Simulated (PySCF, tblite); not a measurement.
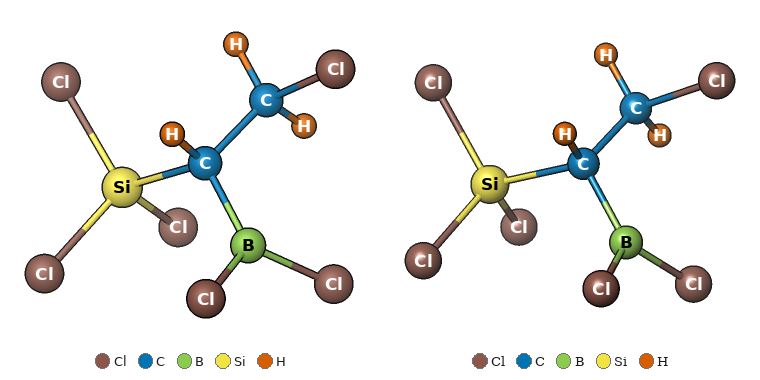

Two views of one molecule.

Computed geometry: GFN2-xTB optimisation. A GFN2-xTB frequency run at this geometry shows a minimum.

**What is the molecular formula?**

C₂H₃BCl₆Si, 13 atoms: 2 carbon, 3 hydrogen, 1 boron, 6 chlorine and 1 silicon.

**Give the symmetry (Schoenflies symbol).**

C1.

The parts below concern this one geometry. Atoms keep their numbers from picture to picture.

### NMR shielding

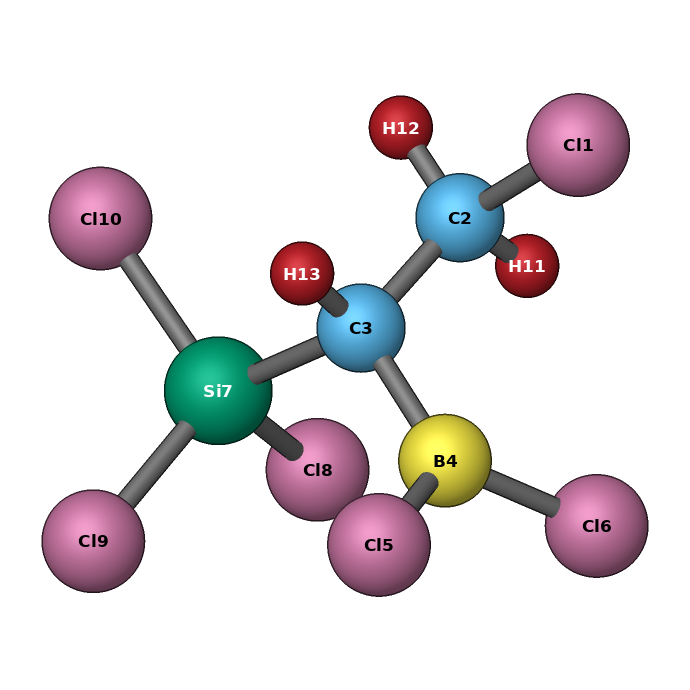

A GFN2-xTB frequency run at this geometry shows a minimum. Properties computed with GIAO PBE0/pcSseg-1 NMR shielding, non-relativistic, gas phase (PySCF 2.14.0). Principal shieldings σ11 ≤ σ22 ≤ σ33, span Ω = σ33 − σ11, skew κ = 3(σiso − σ22)/Ω.

Give the shielding tensors of the Cl atoms.

```tsv
atom	σ11	σ22	σ33	σiso	Ω	κ
Cl1	579.7	775.1	1064.7	806.5	485.0	0.19
Cl5	324.1	686.0	870.5	626.8	546.4	−0.32
Cl6	355.2	693.6	952.1	667.0	596.9	−0.13
Cl8	708.1	808.2	945.4	820.6	237.3	0.16
Cl9	700.3	785.0	930.2	805.2	230.0	0.26
Cl10	699.7	784.7	963.6	816.0	263.8	0.36
```

Shieldings and span in ppm.

### Electronic properties

A GFN2-xTB frequency run at this geometry shows a minimum. Properties computed with PBE0/pcSseg-1, gas phase (PySCF 2.14.0).

**What is the HOMO energy (Kohn–Sham orbital)?**

−8.79 eV.

**What is the dipole moment?**

1.16 D.

**Estimate the HOMO–LUMO gap.**

6.90 eV.

### Quadrupole coupling

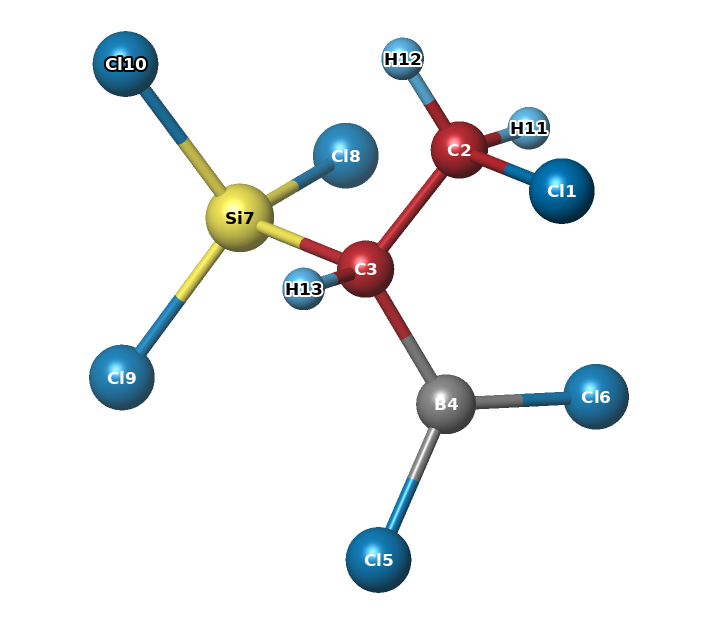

A GFN2-xTB frequency run at this geometry shows a minimum. Electric field gradients from the ground-state density, PBE0/pcSseg-1 (PySCF 2.14.0), non-relativistic apart from any core potentials.

Give the largest field-gradient component, the quadrupole coupling constant and the asymmetry for 35Cl at Cl1 (Q = −81.7 mb), 11B at B4 (Q = 40.59 mb), 35Cl at Cl5 (Q = −81.7 mb), 35Cl at Cl6 (Q = −81.7 mb), 35Cl at Cl8 (Q = −81.7 mb), 35Cl at Cl9 (Q = −81.7 mb), 35Cl at Cl10 (Q = −81.7 mb), 2H at H11 (Q = 2.86 mb), 2H at H12 (Q = 2.86 mb), 2H at H13 (Q = 2.86 mb).

```tsv
atom	V_zz (a.u.)	e²qQ/h (MHz)	η
Cl1	3.971	−76.2	0.04
B4	0.357	3.41	0.56
Cl5	2.071	−39.8	0.72
Cl6	2.053	−39.4	0.68
Cl8	2.227	−42.7	0.03
Cl9	2.259	−43.4	0.03
Cl10	2.228	−42.8	0.02
H11	0.296	0.199	0.05
H12	0.298	0.200	0.06
H13	0.298	0.200	0.04
```

The geometry is semi-empirical. Around B, Si such bond lengths and angles can be off by a tenth of an ångström or more and by several degrees, and values that hang on the shape move with them.

Wall-clock times with 13 atoms in the input: PBE0/pcSseg-1 NMR shielding in PySCF, 1.9 min, on one thread of Arm Neoverse V1. Time covers all that its run computed. The hosts were shared, so the times are rough.
